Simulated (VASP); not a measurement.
# A VASP study of La3In (r2SCAN): structure first, properties next, part 3 of 5

What structure and properties does r2SCAN give La3In, and how near are they to the measured ones? The start is a cell from a database of measured crystal structures.

VASP 6.6.1; r2SCAN; plane waves and PAW (La, In_d).

Still holding for the runs below: The k-mesh is coarse for a metal.

So far. Step 3 (Single point with fields (r2SCAN)): In this run the pressure is 0.04 GPa, small enough to go on. Step 4 (Bands along the symmetry lines (r2SCAN)): There is no gap at this level.

## 5. Density of states (r2SCAN)

A density of states needs more k-points than a total energy; ISMEAR = -5 takes tetrahedra, and LORBIT projects the states on the PAW spheres. The mesh is finer than in the run before.

File INCAR:

```
SYSTEM = La3In
PREC = Accurate
ENCUT = 400
EDIFF = 1E-06
NELM = 100
ISMEAR = -5
SIGMA = 0.2
LREAL = .FALSE.
ALGO = Normal
METAGGA = R2SCAN
LASPH = .TRUE.
NBANDS = 37
LORBIT = 11
LWAVE = .FALSE.
LCHARG = .FALSE.
KPAR = 4
NEDOS = 2001
```

File POSCAR:

```
La3In
1.0
    5.0743686854      0.0000000000      0.0000000000
    0.0000000000      5.0743686854      0.0000000000
    0.0000000000      0.0000000000      5.0743686854
La In
3 1
Direct
    0.0000000000      0.5000000000      0.5000000000
    0.5000000000      0.0000000000      0.5000000000
    0.5000000000      0.5000000000      0.0000000000
    0.0000000000      0.0000000000      0.0000000000
```

File KPOINTS:

```
Automatic mesh
0
Gamma
7 7 7
0 0 0
```

The projector-augmented-wave data sets are La and In_d (PBE family, release 64).

The run is started by

```bash
$ mpirun -np 4 vasp_std
```

Output:

```text
[... set-up lines as in an earlier step ...]
 entering main loop
       N       E                     dE             d eps       ncg     rms          rms(c)
DAV:   1     0.452542981731E+03    0.45254E+03   -0.13709E+04  1488   0.145E+03
DAV:   2    -0.207758166700E+02   -0.47332E+03   -0.45335E+03  2112   0.354E+02
DAV:   3    -0.114212998031E+03   -0.93437E+02   -0.91394E+02  2040   0.197E+02
DAV:   4    -0.124575380716E+03   -0.10362E+02   -0.10006E+02  2739   0.605E+01
DAV:   5    -0.125968356199E+03   -0.13930E+01   -0.13770E+01  2936   0.226E+01    0.762E+00
DAV:   6    -0.113292170462E+03    0.12676E+02   -0.61628E+00  2504   0.187E+01    0.355E+00
DAV:   7    -0.113331376165E+03   -0.39206E-01   -0.60110E-01  2928   0.608E+00    0.202E+00
DAV:   8    -0.113349759760E+03   -0.18384E-01   -0.11880E-01  2776   0.225E+00    0.398E-01
DAV:   9    -0.113351155539E+03   -0.13958E-02   -0.19710E-02  2704   0.116E+00    0.185E-01
DAV:  10    -0.113352111869E+03   -0.95633E-03   -0.53414E-03  2952   0.505E-01    0.745E-02
DAV:  11    -0.113352165359E+03   -0.53490E-04   -0.87878E-04  2824   0.224E-01    0.380E-02
DAV:  12    -0.113352179984E+03   -0.14625E-04   -0.14518E-04  2944   0.893E-02    0.106E-02
DAV:  13    -0.113352180806E+03   -0.82202E-06   -0.26401E-05  2928   0.399E-02    0.578E-03
DAV:  14    -0.113352180995E+03   -0.18857E-06   -0.68679E-06  2352   0.175E-02
   1 F= -.11335218E+03 E0= -.11335218E+03  d E =0.000000E+00
 -----------------------------------------------------------------------------
|                                                                             |
|           W    W    AA    RRRRR   N    N  II  N    N   GGGG   !!!           |
|           W    W   A  A   R    R  NN   N  II  NN   N  G    G  !!!           |
|           W    W  A    A  R    R  N N  N  II  N N  N  G       !!!           |
|           W WW W  AAAAAA  RRRRR   N  N N  II  N  N N  G  GGG   !            |
|           WW  WW  A    A  R   R   N   NN  II  N   NN  G    G                |
|           W    W  A    A  R    R  N    N  II  N    N   GGGG   !!!           |
|                                                                             |
|     Tetrahedron method does not include variations of the Fermi             |
|     occupations, so forces and stress will be inaccurate. We suggest        |
|     using a different smearing scheme ISMEAR = 1 or 2 for metals in         |
|     relaxations.                                                            |
|                                                                             |
 -----------------------------------------------------------------------------
```

It took 33 s on 4 MPI ranks of Intel Xeon 6975P-C (Granite Rapids), shared host; peak memory 0.98 GiB; 2.1 min of CPU time.

Parts of OUTCAR (step 5):

```text
   k-points           NKPTS =     20   k-points in BZ     NKDIM =     20   number of bands    NBANDS=     37

   NELECT =      46.0000    total number of electrons

 E-fermi :   8.2803

 k-point     1 :       0.0000    0.0000    0.0000
  band No.  band energies     occupation
    ...
     20       7.3804      2.00000
     21       7.3804      2.00000
     22       7.3804      2.00000
     23       7.4261      2.00000
     24       7.4261      2.00000
     25       9.1029      0.00000
     26       9.1029      0.00000
     27       9.1029      0.00000
     28       9.9607      0.00000
     29      10.3824      0.00000
    ...

  Total       -0.0021328     -0.0021328     -0.0021328     -0.0000000      0.0000000     -0.0000000
  in kB       -0.0261531     -0.0261531     -0.0261531     -0.0000000      0.0000000     -0.0000000
  external PRESSURE =      -0.0261531 kB  Pullay stress =       0.0000000 kB

 POSITION                                       TOTAL-FORCE (eV/Angst)
 -----------------------------------------------------------------------------------
      0.00000      2.53718      2.53718         0.000000      0.000000      0.000000
      2.53718      0.00000      2.53718         0.000000      0.000000      0.000000
      2.53718      2.53718      0.00000         0.000000      0.000000      0.000000
      0.00000      0.00000      0.00000         0.000000      0.000000      0.000000
 -----------------------------------------------------------------------------------
    total drift:                                0.000000      0.000000      0.000000

  FREE ENERGIE OF THE ION-ELECTRON SYSTEM (eV)
  ---------------------------------------------------
  free  energy   TOTEN  =      -113.3521809950 eV

  energy  without entropy=     -113.3521809950  energy(sigma->0) =     -113.35218100

[... 6 parts as in an earlier step ...]

[... 10 further parts left out ...]
```

With tetrahedra the forces and stress of a metal are not exact derivatives of the energy.

Numbers from this step:

```yaml
electronic_cycles: 14
irreducible_k_points: 20
free_energy_toten: -113.3522 eV
fermi_energy: 8.280 eV
pressure: -0.002615 GPa
dos_at_the_fermi_level: 8.618 states/eV/cell
```

The density of states has structure finer than the step of the table below, so its rows give means over 1 eV, whole bins alone (the curve runs from -12.0 to 1.93 eV). Peaks (eV: height): total -1.4: 8.73, 0.0: 9.36, 1.1: 11.2, 1.6: 10.5; La d -1.4: 2.04, -0.9: 2.28, 0.0: 3.37, 1.0: 3.30; La f 1.1: 2.96, 1.6: 6.84; In p -2.0: 0.380, -1.4: 0.814, -0.9: 0.691, 0.0: 0.306; In s -5.1: 2.66.

States under -12.0 eV and over 1.9 eV are left out. Table of density of states by energy, zero at the Fermi level; means over each step; values in states/eV/cell:

| energy (eV) | total | La d | La f | In p | In s |
| --- | --- | --- | --- | --- | --- |
| -7 | 0 | 0 | 0 | 0 | 0 |
| -6 | 0.255 | 0.00746 | 3.3e-4 | 5.6e-4 | 0.0992 |
| -5 | 1.75 | 0.0690 | 0.00758 | 0.00184 | 0.759 |
| -4 | 0 | 0 | 0 | 0 | 0 |
| -3 | 0.0502 | 0.0130 | 1.8e-4 | 3.7e-4 | 1.3e-4 |
| -2 | 2.21 | 0.380 | 0.0186 | 0.209 | 0.0114 |
| -1 | 5.64 | 1.44 | 0.130 | 0.506 | 0.0108 |
| 0 | 4.62 | 1.69 | 0.312 | 0.131 | 0.00367 |
| 1 | 5.78 | 1.72 | 1.42 | 0.124 | 0.0113 |

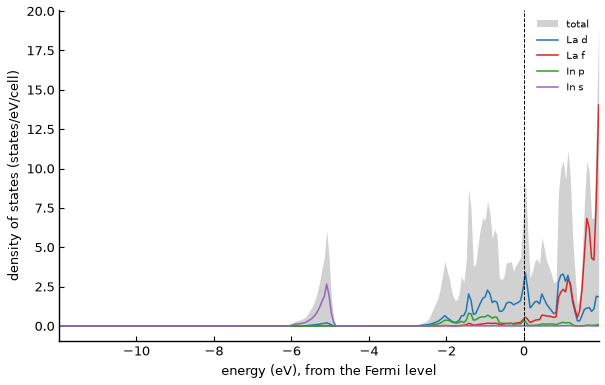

Density of states against energy.

The finer mesh and the other smearing move the Fermi level by -0.02 eV from the 5×5×5 run, a small shift, which tests the Fermi level alone. Of the states within 0.3 eV of the Fermi level, the largest shares in the PAW spheres are La d 37 % and La f 6 %. The rest lies in smaller channels or between the spheres.

## 6. Volume scan with r2SCAN

An equation of state needs energies on both sides of the minimum, all on one mesh and cutoff.

File INCAR:

```
SYSTEM = La3In
PREC = Accurate
ENCUT = 400
EDIFF = 1E-06
NELM = 100
ISMEAR = 1
SIGMA = 0.2
LREAL = .FALSE.
ALGO = Normal
METAGGA = R2SCAN
LASPH = .TRUE.
NBANDS = 29
LORBIT = 11
LWAVE = .FALSE.
LCHARG = .FALSE.
KPAR = 4
ISIF = 2
```

File POSCAR:

```
La3In
1.0
    4.9707810747      0.0000000000      0.0000000000
    0.0000000000      4.9707810747      0.0000000000
    0.0000000000      0.0000000000      4.9707810747
La In
3 1
Direct
    0.0000000000      0.5000000000      0.5000000000
    0.5000000000      0.0000000000      0.5000000000
    0.5000000000      0.5000000000      0.0000000000
    0.0000000000      0.0000000000      0.0000000000
```

File KPOINTS:

```
Automatic mesh
0
Gamma
5 5 5
0 0 0
```

The run is started by

```bash
$ mpirun -np 4 vasp_std
```

Output:

```text
[... set-up lines as in an earlier step ...]
 entering main loop
       N       E                     dE             d eps       ncg     rms          rms(c)
DAV:   1     0.463336708093E+03    0.46334E+03   -0.14259E+04   580   0.189E+03
DAV:   2    -0.171049695158E+02   -0.48044E+03   -0.47098E+03   908   0.479E+02
DAV:   3    -0.114104813268E+03   -0.97000E+02   -0.95514E+02   897   0.296E+02
DAV:   4    -0.124553437537E+03   -0.10449E+02   -0.10121E+02  1136   0.893E+01
DAV:   5    -0.126032302048E+03   -0.14789E+01   -0.14496E+01  1152   0.297E+01    0.816E+00
DAV:   6    -0.113233154716E+03    0.12799E+02   -0.59081E+00   920   0.242E+01    0.355E+00
DAV:   7    -0.113275992535E+03   -0.42838E-01   -0.56245E-01  1160   0.663E+00    0.196E+00
DAV:   8    -0.113289218645E+03   -0.13226E-01   -0.87870E-02  1112   0.219E+00    0.306E-01
DAV:   9    -0.113290291304E+03   -0.10727E-02   -0.11393E-02  1016   0.102E+00    0.137E-01
DAV:  10    -0.113290853417E+03   -0.56211E-03   -0.20204E-03  1160   0.356E-01    0.638E-02
DAV:  11    -0.113290919058E+03   -0.65640E-04   -0.31538E-04  1144   0.142E-01    0.192E-02
DAV:  12    -0.113290940979E+03   -0.21921E-04   -0.18509E-04  1008   0.993E-02    0.172E-02
DAV:  13    -0.113290945765E+03   -0.47859E-05   -0.41595E-05  1152   0.438E-02    0.113E-02
DAV:  14    -0.113290945156E+03    0.60949E-06   -0.87382E-06   920   0.215E-02
   1 F= -.11329095E+03 E0= -.11328550E+03  d E =-.163433E-01
```

The job ended after 14 s (4 MPI ranks; peak memory 0.77 GiB; 54 s of CPU time).

From OUTCAR (step 6):

```text
   ENCUT  =  400.0 eV  29.40 Ry    5.42 a.u.   8.11  8.11  8.11*2*pi/ulx,y,z

   NELECT =      46.0000    total number of electrons

 E-fermi :   8.9739

 k-point     1 :       0.0000    0.0000    0.0000
  band No.  band energies     occupation
    ...
     20       7.9240      2.00000
     21       7.9240      2.00000
     22       7.9240      2.00000
     23       7.9924      2.00000
     24       7.9924      2.00000
     25       9.7986     -0.00000
     26       9.7986     -0.00000
     27       9.7986     -0.00000
     28      10.6874     -0.00000
     29      11.1900     -0.00000

  Total        2.1618706      2.1618706      2.1618706     -0.0000000     -0.0000000      0.0000000
  in kB       28.2011205     28.2011205     28.2011205     -0.0000000     -0.0000000      0.0000000
  external PRESSURE =      28.2011205 kB  Pullay stress =       0.0000000 kB

 POSITION                                       TOTAL-FORCE (eV/Angst)
 -----------------------------------------------------------------------------------
      0.00000      2.48539      2.48539         0.000000      0.000000      0.000000
      2.48539      0.00000      2.48539         0.000000      0.000000      0.000000
      2.48539      2.48539      0.00000         0.000000      0.000000      0.000000
      0.00000      0.00000      0.00000         0.000000      0.000000      0.000000
 -----------------------------------------------------------------------------------
    total drift:                               -0.000000      0.000000     -0.000000

  FREE ENERGIE OF THE ION-ELECTRON SYSTEM (eV)
  ---------------------------------------------------
  free  energy   TOTEN  =      -113.2909451557 eV

  energy  without entropy=     -113.2746018879  energy(sigma->0) =     -113.28549740

[... 3 parts as in an earlier step ...]

[... 13 further parts left out ...]
```

The scan keeps the cell's shape and the fractional positions fixed.

This step gave:

| Item | Value |
| --- | --- |
| bands | 29 |
| irreducible k-points | 10 |
| free energy (TOTEN) | -113.2909 eV |
| energy at zero smearing | -113.2855 eV |
| Fermi energy | 8.974 eV |
| pressure | 2.820 GPa |

The pressure here is 2.82 GPa.

## 7. Volume scan with r2SCAN (run 2)

INCAR is that of step 6.

File POSCAR:

```
La3In
1.0
    5.0057877286      0.0000000000      0.0000000000
    0.0000000000      5.0057877286      0.0000000000
    0.0000000000      0.0000000000      5.0057877286
La In
3 1
Direct
    0.0000000000      0.5000000000      0.5000000000
    0.5000000000      0.0000000000      0.5000000000
    0.5000000000      0.5000000000      0.0000000000
    0.0000000000      0.0000000000      0.0000000000
```

KPOINTS is that of step 6.

The run is started by

```bash
$ mpirun -np 4 vasp_std
```

Output:

```text
[... set-up lines as in an earlier step ...]
 entering main loop
       N       E                     dE             d eps       ncg     rms          rms(c)
DAV:   1     0.462000652898E+03    0.46200E+03   -0.14460E+04   580   0.190E+03
DAV:   2    -0.549205194303E+01   -0.46749E+03   -0.45707E+03   908   0.472E+02
DAV:   3    -0.112212698755E+03   -0.10672E+03   -0.10523E+03   889   0.282E+02
DAV:   4    -0.124239790858E+03   -0.12027E+02   -0.11597E+02  1096   0.876E+01
DAV:   5    -0.125982061860E+03   -0.17423E+01   -0.17108E+01  1144   0.321E+01    0.809E+00
DAV:   6    -0.113266959867E+03    0.12715E+02   -0.60677E+00   928   0.253E+01    0.349E+00
DAV:   7    -0.113313250984E+03   -0.46291E-01   -0.56041E-01  1160   0.683E+00    0.193E+00
DAV:   8    -0.113327238494E+03   -0.13988E-01   -0.86626E-02  1104   0.228E+00    0.317E-01
DAV:   9    -0.113328303855E+03   -0.10654E-02   -0.11157E-02  1048   0.988E-01    0.138E-01
DAV:  10    -0.113328901537E+03   -0.59768E-03   -0.24661E-03  1160   0.398E-01    0.626E-02
DAV:  11    -0.113328962932E+03   -0.61395E-04   -0.26435E-04  1128   0.137E-01    0.181E-02
DAV:  12    -0.113328968153E+03   -0.52216E-05   -0.65316E-05  1008   0.806E-02    0.143E-02
DAV:  13    -0.113328967629E+03    0.52462E-06   -0.15875E-05  1088   0.309E-02    0.602E-03
DAV:  14    -0.113328966655E+03    0.97353E-06   -0.13657E-06   504   0.153E-02
   1 F= -.11332897E+03 E0= -.11332490E+03  d E =-.122069E-01
```

The job ended after 19 s (4 MPI ranks; peak memory 0.9 GiB; 74 s of CPU time).

OUTCAR, selected parts (step 7):

```text
   ENCUT  =  400.0 eV  29.40 Ry    5.42 a.u.   8.16  8.16  8.16*2*pi/ulx,y,z

   NELECT =      46.0000    total number of electrons

 E-fermi :   8.7415

 k-point     1 :       0.0000    0.0000    0.0000
  band No.  band energies     occupation
    ...
     20       7.7379      2.00000
     21       7.7379      2.00000
     22       7.7379      2.00000
     23       7.7983      2.00000
     24       7.7983      2.00000
     25       9.5543     -0.00000
     26       9.5543     -0.00000
     27       9.5543     -0.00000
     28      10.4409     -0.00000
     29      10.9236     -0.00000

  Total        1.4207058      1.4207058      1.4207058      0.0000000      0.0000000     -0.0000000
  in kB       18.1466906     18.1466906     18.1466906      0.0000000      0.0000000     -0.0000000
  external PRESSURE =      18.1466906 kB  Pullay stress =       0.0000000 kB

 POSITION                                       TOTAL-FORCE (eV/Angst)
 -----------------------------------------------------------------------------------
      0.00000      2.50289      2.50289         0.000000      0.000000      0.000000
      2.50289      0.00000      2.50289         0.000000      0.000000      0.000000
      2.50289      2.50289      0.00000         0.000000      0.000000      0.000000
      0.00000      0.00000      0.00000         0.000000      0.000000      0.000000
 -----------------------------------------------------------------------------------
    total drift:                                0.000000      0.000000      0.000000

  FREE ENERGIE OF THE ION-ELECTRON SYSTEM (eV)
  ---------------------------------------------------
  free  energy   TOTEN  =      -113.3289666551 eV

  energy  without entropy=     -113.3167597111  energy(sigma->0) =     -113.32489767

[... 4 parts as in an earlier step ...]

[... 12 further parts left out ...]
```

This step gave:

| Property | Result |
| --- | --- |
| free energy (TOTEN) | -113.3290 eV |
| energy at zero smearing | -113.3249 eV |
| Fermi energy | 8.742 eV |
| pressure | 1.815 GPa |

The pressure falls from 2.82 to 1.81 GPa.

The run ends at a pressure of 1.81 GPa.

## 8. Volume scan with r2SCAN (run 3)

INCAR is that of step 7.

File POSCAR:

```
La3In
1.0
    5.0403114936      0.0000000000      0.0000000000
    0.0000000000      5.0403114936      0.0000000000
    0.0000000000      0.0000000000      5.0403114936
La In
3 1
Direct
    0.0000000000      0.5000000000      0.5000000000
    0.5000000000      0.0000000000      0.5000000000
    0.5000000000      0.5000000000      0.0000000000
    0.0000000000      0.0000000000      0.0000000000
```

KPOINTS is that of step 7.

The run is started by

```bash
$ mpirun -np 4 vasp_std
```

Output:

```text
[... set-up lines as in an earlier step ...]
 entering main loop
       N       E                     dE             d eps       ncg     rms          rms(c)
DAV:   1     0.463027629037E+03    0.46303E+03   -0.14485E+04   588   0.189E+03
DAV:   2    -0.118930156028E+02   -0.47492E+03   -0.46523E+03   908   0.466E+02
DAV:   3    -0.112329242426E+03   -0.10044E+03   -0.98159E+02   884   0.290E+02
DAV:   4    -0.124025934138E+03   -0.11697E+02   -0.11210E+02  1112   0.888E+01
[...]
DAV:  14    -0.113351327740E+03    0.10690E-05   -0.12952E-06   528   0.167E-02    0.302E-03
DAV:  15    -0.113351326463E+03    0.12775E-05   -0.70717E-07   440   0.139E-02    0.168E-03
DAV:  16    -0.113351327128E+03   -0.66521E-06   -0.33631E-07   440   0.125E-02
   1 F= -.11335133E+03 E0= -.11334862E+03  d E =-.813150E-02
```

Elapsed: 22 s, on 4 MPI ranks; peak memory 0.9 GiB.

Parts of OUTCAR (step 8):

```text
  Total        0.7096131      0.7096131      0.7096131      0.0000000      0.0000000     -0.0000000
  in kB        8.8789190      8.8789190      8.8789190      0.0000000      0.0000000     -0.0000000
  external PRESSURE =       8.8789190 kB  Pullay stress =       0.0000000 kB

 POSITION                                       TOTAL-FORCE (eV/Angst)
 -----------------------------------------------------------------------------------
      0.00000      2.52016      2.52016         0.000000      0.000000      0.000000
      2.52016      0.00000      2.52016         0.000000      0.000000      0.000000
      2.52016      2.52016      0.00000         0.000000      0.000000      0.000000
      0.00000      0.00000      0.00000         0.000000      0.000000      0.000000
 -----------------------------------------------------------------------------------
    total drift:                               -0.000000      0.000000     -0.000000

  FREE ENERGIE OF THE ION-ELECTRON SYSTEM (eV)
  ---------------------------------------------------
  free  energy   TOTEN  =      -113.3513271279 eV

  energy  without entropy=     -113.3431956287  energy(sigma->0) =     -113.34861663

[... 1 part as in an earlier step ...]

[... 2 further parts left out ...]
[key lines of the parts left out:]
E-fermi :   8.5180
```

The pressure falls from 1.81 to 0.89 GPa.

The run ends at a pressure of 0.89 GPa.

## 9. Volume scan with r2SCAN (run 4)

INCAR is that of step 8.

File POSCAR:

```
La3In
1.0
    5.0743686854      0.0000000000      0.0000000000
    0.0000000000      5.0743686854      0.0000000000
    0.0000000000      0.0000000000      5.0743686854
La In
3 1
Direct
    0.0000000000      0.5000000000      0.5000000000
    0.5000000000      0.0000000000      0.5000000000
    0.5000000000      0.5000000000      0.0000000000
    0.0000000000      0.0000000000      0.0000000000
```

KPOINTS is that of step 8.

The run is started by

```bash
$ mpirun -np 4 vasp_std
```

Output:

```text
[... set-up lines as in an earlier step ...]
 entering main loop
       N       E                     dE             d eps       ncg     rms          rms(c)
DAV:   1     0.464673027587E+03    0.46467E+03   -0.14355E+04   580   0.186E+03
DAV:   2     0.421088977396E+01   -0.46046E+03   -0.45077E+03   876   0.469E+02
DAV:   3    -0.108812260355E+03   -0.11302E+03   -0.11103E+03   860   0.298E+02
DAV:   4    -0.123693076685E+03   -0.14881E+02   -0.14345E+02  1112   0.100E+02
[...]
DAV:  14    -0.113359267516E+03    0.11133E-05   -0.13504E-06   552   0.149E-02    0.331E-03
DAV:  15    -0.113359266359E+03    0.11564E-05   -0.59685E-07   472   0.126E-02    0.118E-03
DAV:  16    -0.113359266720E+03   -0.36032E-06   -0.25694E-07   440   0.105E-02
   1 F= -.11335927E+03 E0= -.11335782E+03  d E =-.435417E-02
```

It took 22 s on 4 MPI ranks; peak memory 0.92 GiB; 82 s of CPU time.

Parts of OUTCAR (step 9):

```text
  Total        0.0332615      0.0332615      0.0332615      0.0000000      0.0000000      0.0000000
  in kB        0.4078558      0.4078558      0.4078558      0.0000000      0.0000000      0.0000000
  external PRESSURE =       0.4078558 kB  Pullay stress =       0.0000000 kB

  FREE ENERGIE OF THE ION-ELECTRON SYSTEM (eV)
  ---------------------------------------------------
  free  energy   TOTEN  =      -113.3592667198 eV

  energy  without entropy=     -113.3549125494  energy(sigma->0) =     -113.35781533

[... 3 parts as in an earlier step ...]

[... 1 further part left out ...]
[key lines of the parts left out:]
E-fermi :   8.3027
```

The pressure falls from 0.89 to 0.04 GPa.

The run ends at a pressure of 0.04 GPa.

(Continued in part 4 of 5.)

[Lines on the potential files, build, host, timing and source positions are cut from VASP's logs without a mark.]

[Logs are printed without paths, hosts, clocks, repeated set-up lines and the standing remarks that a program may print on its own settings, such as how far it seeks lower states.]

[Hosts, paths, dates, database ids (printed as entryN), source tags and the programs' standing remarks are cut or masked in the printed files.]

[A measured line is paired with the nearest computed mode of its activity, which favours agreement.]

[In band tables of VASP the shares of atoms and orbitals are scaled to a sum of 1 inside the atoms' spheres.]
